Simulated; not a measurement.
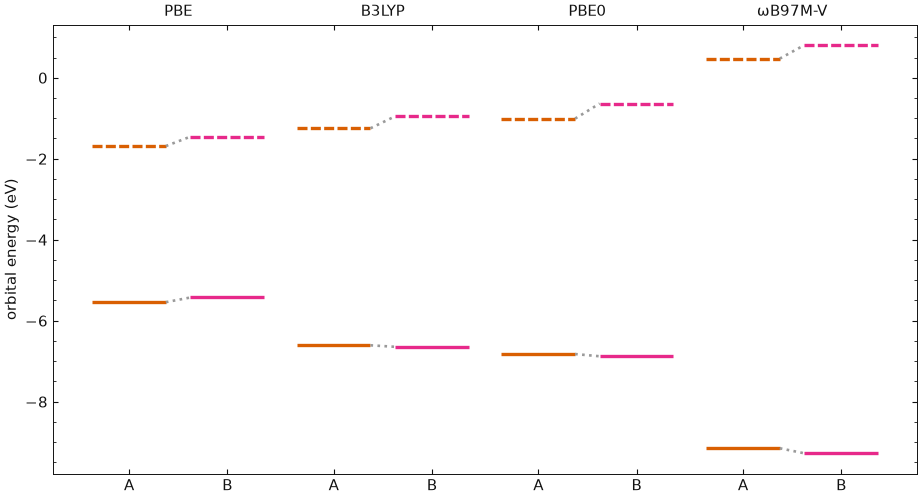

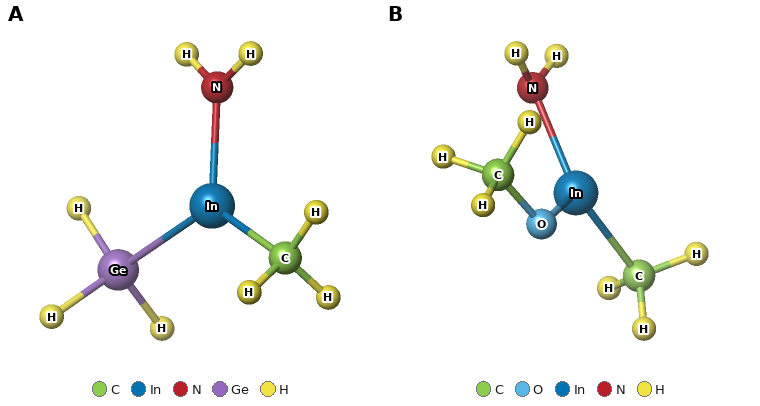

One change: A, CH₈GeInN (SMILES [CH3][In]([NH2])[GeH3]), becomes B, C₂H₈InNO (SMILES C[O][In]([CH3])[NH2]). GeH₃ on In is replaced by CH₃O (bound through O). HOMO (solid) and LUMO (dashed) computed in def2-TZVPP at PBE0-D4/def2-TZVP geometries, both minima by their frequencies, gas phase. Empty levels above zero depend strongly on the basis.

### What does the change do to HOMO and LUMO?

PBE: the HOMO rises by 0.12 eV, the LUMO rises by 0.23 eV, and the separation goes from 3.86 to 3.97 eV. B3LYP: the HOMO falls by 0.04 eV, the LUMO rises by 0.30 eV, and the separation goes from 5.36 to 5.69 eV. PBE0: the HOMO falls by 0.05 eV, the LUMO rises by 0.37 eV, and the separation goes from 5.82 to 6.24 eV. ωB97M-V: the HOMO falls by 0.12 eV, the LUMO rises by 0.33 eV, and the separation goes from 9.62 to 10.08 eV.

### Do the functionals agree on the effect?

Not on every direction; the HOMO shift lies between −0.12 and 0.12 eV and the LUMO shift between 0.23 and 0.37 eV, while the separations themselves differ by up to 6.1 eV between functionals.

Note: core potentials past krypton; spin-orbit coupling is left out, and with In it can shift these values; one conformer of each flexible molecule.
